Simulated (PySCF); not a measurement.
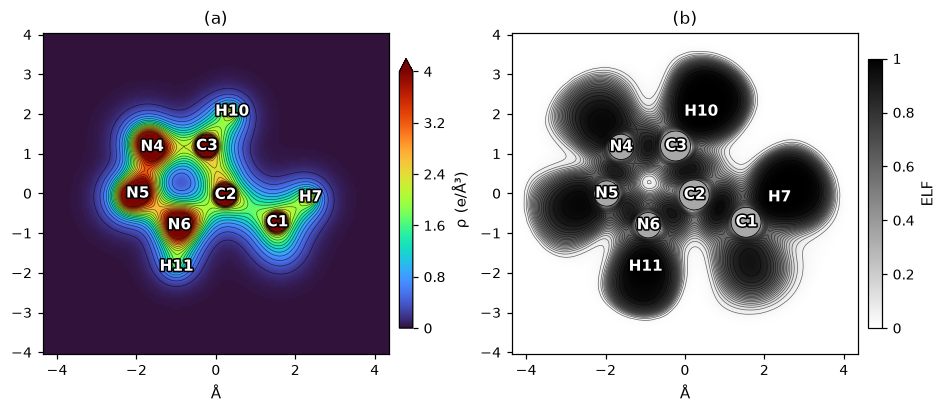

The picture shows: C3H5N3 (SMILES Cc1cnn[nH]1). (a) electron density; (b) ELF on the plane of atoms C3, C2 and N6. Grey discs cover the atomic cores in the ELF map.

Geometry: GFN2-xTB, normal-mode sample at 600 K.

All numbers below come from PBE0/pcSseg-1, SCF density, gas phase, non-relativistic in PySCF.

Input

```
{"job": {"kind": "nmr", "xc": "PBE0", "basis": "pcSseg-1"}, "charge": 0, "multiplicity": 1}
C     -1.475838     0.016854     0.082744
C     -0.003516     0.097272    -0.066398
C      0.922114     1.019936    -0.243722
N      2.169210     0.442982    -0.218710
N      2.031108    -0.731745     0.146098
N      0.750308    -1.047438     0.146098
H     -1.993903     0.880670    -0.255698
H     -1.946904    -0.826190    -0.510254
H     -1.721148     0.044397     1.201001
H      0.689155     2.041141    -0.474335
H      0.401377    -2.045277     0.187091
```

Command:

```sh
OMP_NUM_THREADS=1 python probes_run.py task.json out
```

> Read the bonding off the picture.

- Atoms in the plane: C, N and H.
- N–N (1.24 Å): ρ is about 3.2 e/Å³ halfway; the ELF peaks at about 0.90 between the atoms (localised, covalent bonding).
- C–C (1.32 Å): ρ at the midpoint is about 2.4 e/Å³; the ELF peaks at about 0.95 between the atoms (a multiple bond).
- C–N (1.37 Å): the density is about 2.3 e/Å³ at the midpoint; the ELF peaks at about 0.90 between the atoms; localised, covalent bonding.
- N–H (1.06 Å): the density is about 2.7 e/Å³ at the midpoint; the ELF climbs to about 1 towards the hydrogen, as it does in any bond to H (an ordinary covalent bond to hydrogen).
- N–N (1.32 Å): ρ is about 2.7 e/Å³ halfway; the ELF peaks at about 0.90 between the atoms, as expected for a covalent bond.
- The ELF also peaks beside N5 and N4, away from the bonds: lone-pair regions.

The PBE0/pcSseg-1 NMR shielding run behind this (11 atoms in its input) took 13 s of wall time on one thread of Arm Neoverse V1, with a peak memory of 0.56 GiB. The host was shared with other jobs.
